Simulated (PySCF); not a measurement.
# C4H12O2Si2 (SMILES COC(=O)CC([SiH3])[SiH3]): what the fields show

The calculation's input:

```
{"job": {"kind": "nmr", "xc": "PBE0", "basis": "pcSseg-1"}, "charge": 0, "multiplicity": 1}
C      3.570305    -0.068680    -0.311306
O      2.357060     0.656116    -0.138691
C      1.216671    -0.015269    -0.288887
O      1.164555    -1.196016    -0.537234
C      0.005248     0.851832    -0.109250
C     -1.120168     0.066699     0.560007
Si    -2.682791     1.144682     0.668715
Si    -1.394936    -1.628008    -0.300313
H      3.875362    -0.029936    -1.358573
H      3.431801    -1.109700    -0.014398
H      4.316602     0.416043     0.313912
H     -0.306825     1.164904    -1.110616
H      0.286443     1.748081     0.448229
H     -0.802187    -0.149721     1.585177
H     -3.722147     0.443591     1.418275
H     -2.356307     2.398123     1.362250
H     -3.150084     1.475918    -0.679696
H     -0.666954    -2.724728     0.325484
H     -2.824454    -1.933235    -0.094415
H     -1.202343    -1.500019    -1.741707
```

Command:

```sh
OMP_NUM_THREADS=1 python probes_run.py task.json out
```

Geometry: GFN2-xTB.

The calculation used PySCF 2.14.0, PBE0/pcSseg-1, SCF density, gas phase, non-relativistic.

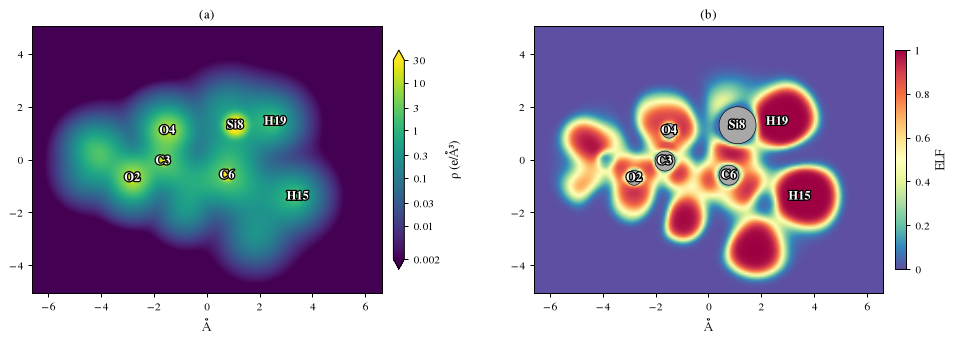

Figure 1. (a) total electron density; (b) ELF on the plane of atoms C6, Si8 and H19. Grey discs cover the atomic cores in the ELF map.

Q: What do the fields say about this system?

A: The plane passes through O, C, Si and H nuclei.
C–O (1.21 Å): ρ is about 3.3 e/Å³ halfway; the ELF peaks at about 0.85 between the atoms; a multiple bond.
C–Si (1.92 Å): ρ is about 0.88 e/Å³ halfway; the ELF peaks at about 0.95 between the atoms (localised, covalent bonding).
C–O (1.33 Å): the density is about 2.5 e/Å³ at the midpoint; the ELF peaks at about 0.90 between the atoms: a polar covalent bond.
Si–H (1.48 Å): ρ is about 0.79 e/Å³ halfway; the ELF climbs to about 1 towards the hydrogen, as it does in any bond to H.
The ELF also peaks beside O2 and O4, away from the bonds: lone-pair regions.

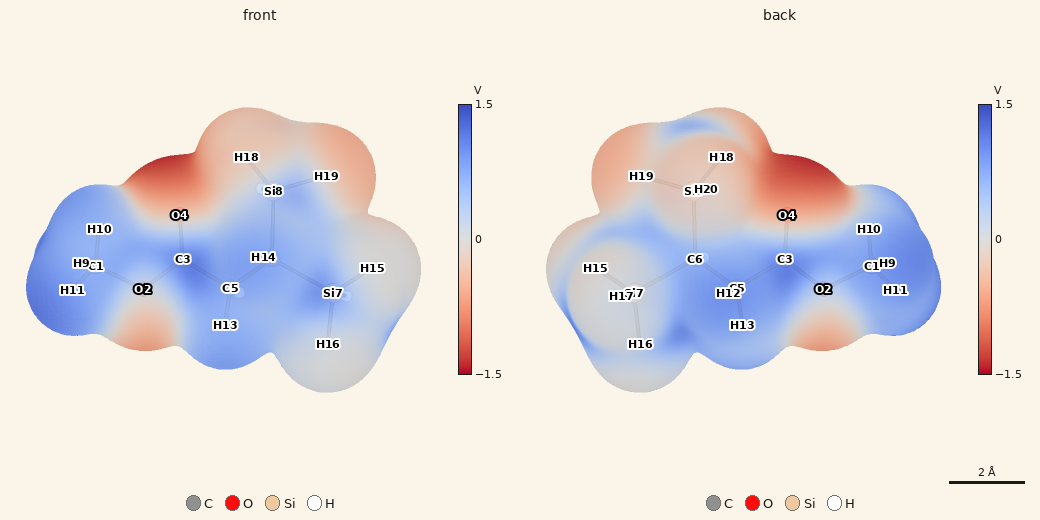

Figure 2. The electrostatic potential painted on the density surface at 0.002 e/bohr³, seen from the front and from behind; red is negative and blue positive.

Q: Where is the surface potential most negative and most positive?

A: The most negative region (about −1.4 V, or −32 kcal/mol for a unit charge) lies over O4, the most positive (about +1.1 V, or +25 kcal/mol for a unit charge) over C1, C3 and H11. O4 is a likely acceptor of a hydrogen bond.

Cost: the PBE0/pcSseg-1 NMR shielding run behind this (20 atoms in its input) took 93 s (wall time) on one thread of Intel Xeon at 2.7 GHz, with a peak memory of 1 GiB. The host was shared with other jobs.
